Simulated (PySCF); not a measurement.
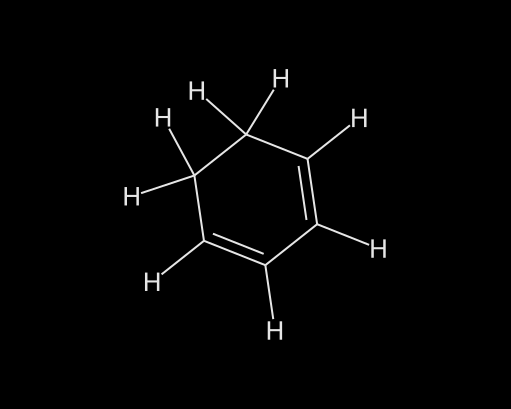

Source: calculation with PySCF.

Skeletal drawing of a molecule.

Write the SMILES.

C1=CCCC=C1

What is the molecular formula?

C6H8.

An optimisation with PBE0-D3(BJ)/def2-SVP gave a structure of which point group?

C2.

The PBE0-D3(BJ)/def2-SVP geometry optimisation behind this (14 atoms in its input) needed 73 s of wall time on one thread of Arm Neoverse V1, with a peak memory of 0.49 GiB. The host was shared with other jobs, which can slow a run.
